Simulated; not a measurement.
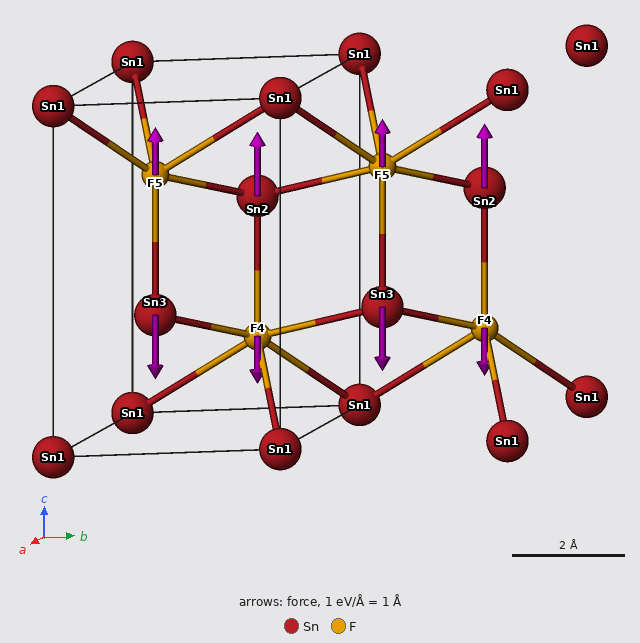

Starting geometry of a crystal of Sn3F2 (built on the A-type sesquioxide_164 type) (coarse preliminary run) with the computed forces as purple arrows. The picture is a ball-and-stick view of the cell of the calculation, repeated 1 × 2 × 1 with one cell outlined, seen slightly off an axis.

Case: anti-A-type sesquioxide type (P-3m1, No. 164).

All numbers below come from DFT PBE, scalar-relativistic, plane waves, PAW.

Input file:
```yaml
crystal:
  lattice:
    - [4.1484759388, 0.0, 0.0]
    - [-2.0742379694, 3.59268555, 0.0]
    - [0.0, 0.0, 6.4543546967]
  atoms:
    - { symbol: Sn, position: [0.0, 0.0, 0.0] }
    - { symbol: Sn, position: [0.3333333333, 0.6666666667, 0.645] }
    - { symbol: Sn, position: [0.6666666667, 0.3333333333, 0.355] }
    - { symbol: F, position: [0.3333333333, 0.6666666667, 0.245] }
    - { symbol: F, position: [0.6666666667, 0.3333333333, 0.755] }
basis:
  ecutwfc: 420
kpoints:
  mp_grid: { grid: [6, 6, 4] }
hamiltonian:
  xc: pbe
scf:
  occupations: { method: gaussian, width: 0.1 }
  lower_state_search: "off"
output:
  forces: true
  stress: true
  eigenvalues: true
relax:
  adjacent_minimum: "off"
  f_tol: 0.04
  max_steps: 70
  cell: { stress_tol: 0.4 }
```

Launched with:
```bash
dft run input.yaml --threads 1 --pin off --max-ram 2560MiB --backend cpu --events-out ev --progress --plain --runs-dir out
```

> Is this structure relaxed? If not, where do the atoms go?

It isn't relaxed: the largest force vector, on Sn atoms, is 1.18 eV/Å. The final displacements have little in common with the starting forces (cosine between the two patterns 0.00). The energy falls by 497 meV per atom in 20 accepted moves (23 points after the start). Largest force component: 1.2 eV/Å at the start, 0.016 eV/Å at the end. Pressure: 10.18 GPa at the start and 0.19 GPa at the end. The line search rejected the trial step at point 18 of the run, counted from 0. The SCF was repeated twice at an unchanged geometry on a basis and grid sized afresh for the cell, which shifted the energy by 30.8 meV per atom at most. The largest moves relative to the cell, 1.03 Å, are those of F4 and F5. F5 goes along −c. Largest moves by element: F 1.03 Å, Sn 0.77 Å. The drawn cell changes as follows: a = b 4.148 → 4.790 Å (+15.5 %), c 6.454 → 5.840 Å (−9.5 %); the volume changes by +20.6 %. Some distances before and after: Sn1–F4 2.870 → 3.702 Å, Sn2–F4 2.582 → 2.071 Å, Sn2–F5 2.498 → 2.996 Å. The space group stays P-3m1 (No. 164).

Run time: the PBE cell relaxation behind this (5 atoms in its input) took 89 s of wall time on one thread of AMD EPYC 7B13 (Zen 3), with a peak memory of 0.46 GiB. The host was shared with other jobs. The program was a development build.
